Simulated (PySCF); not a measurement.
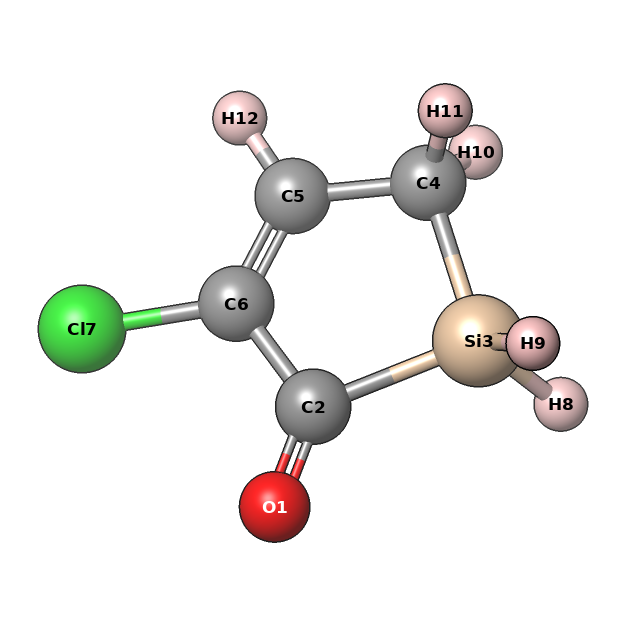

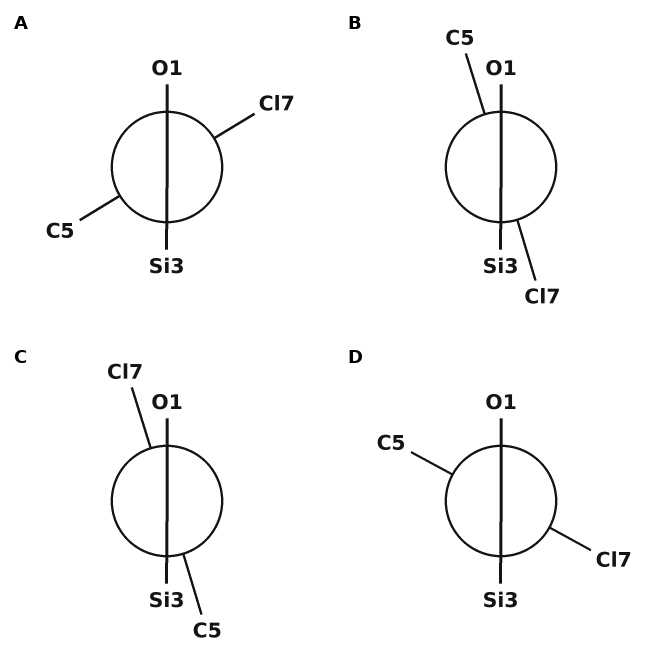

Depth is shown by fading: the farther an atom, the more it takes the colour of the background. Bonds that would overlap in a projection are set slightly apart. The geometry was computed by an optimisation with PBE0-D3(BJ)/def2-SVP. No frequency run is at hand to confirm it as a minimum.

Q: Which Newman projection shows the view along C2–C6, with C2 in front?

A: C. The torsion angle Si3–C2–C6–Cl7 is 178°, antiperiplanar (anti).

Run time: the PBE0-D3(BJ)/def2-SVP geometry optimisation behind this (12 atoms in its input) took 44 s of wall time on one thread of Arm Neoverse V2, with a peak memory of 0.51 GiB. The host was shared with other jobs, which can slow a run.
